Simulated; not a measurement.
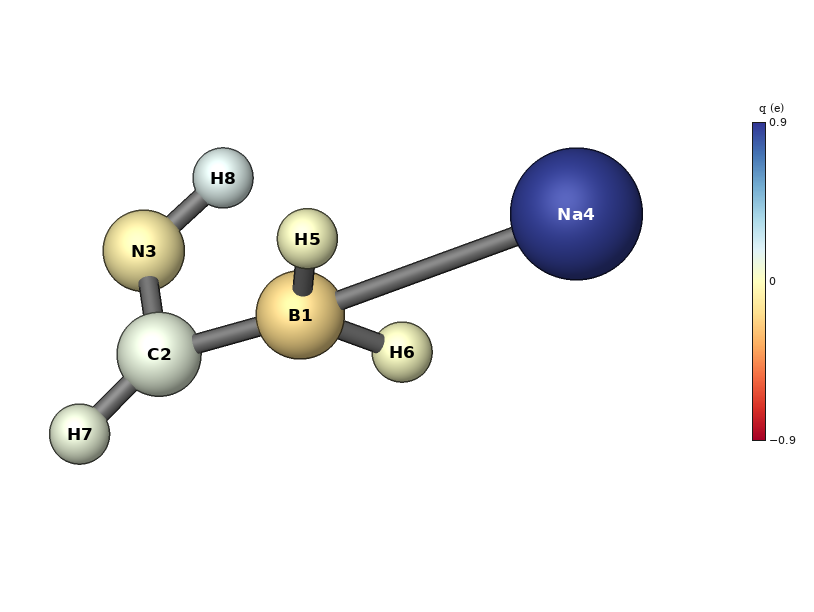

Atoms are coloured by their Mulliken charges. State: charge +1, singlet. The geometry was computed by an optimisation with PBE-D4/def2-SVP. No frequency run is at hand to confirm it as a minimum. Level of theory: RKS PBE-D4/def2-SVP.

List the Mulliken charges.

| atom | value (e) |
| --- | --- |
| B1 | −0.18 |
| C2 | 0.11 |
| N3 | −0.08 |
| Na4 | 0.87 |
| H5 | 0.02 |
| H6 | 0.02 |
| H7 | 0.10 |
| H8 | 0.16 |

Mulliken values depend strongly on the basis set and can even reverse the polarity of a bond.

The run behind this (8 atoms in its input) took 23 s of wall time on 2 threads of Arm Neoverse V1. The host was shared, so the time is rough. The program was a development build.
